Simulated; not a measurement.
# Breaking a chain at one bond: linear Tl chain

Runs of a linear Tl chain, by PBE; each point is a run of its own. Spin–orbit coupling is left out, which changes the bands of Tl strongly. Both spins are treated alike. The vertical scale is logarithmic.

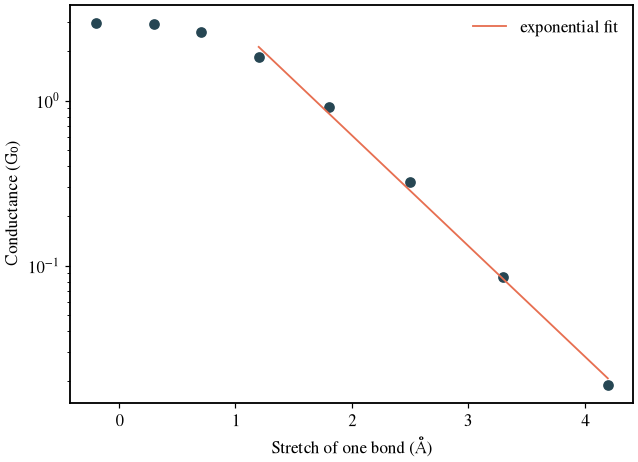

With the bond near its usual length the chain conducts 2.96 G₀; stretched by 4.2 Å it has 0.019 G₀ left. Beyond 0.9 Å of stretch the conductance falls by a factor e for every 0.65 Å, which is a decay of β = 1.54 per Å.

```
Stretch of one bond (Å)  Conductance (G₀)
                   −0.2              2.96
                    0.3              2.92
                    0.7              2.59
                    1.2              1.83
                    1.8             0.913
                    2.5             0.320
                    3.3            0.0859
                    4.2            0.0190
```

Values given without a source come from calculations.

Measured cost of this study's runs, whether or not they are used above (SCF, transmission and DOS, PBE, Tl, 12 atoms, cutoff 420 eV), all on 4 threads of Intel Xeon Platinum 8488C (Sapphire Rapids), shared host:

| k-mesh | runs | wall time |
| --- | --- | --- |
| 1×1×4 | 7 | 25 to 37 s each |
| 1×1×3 | 1 | 27 s |
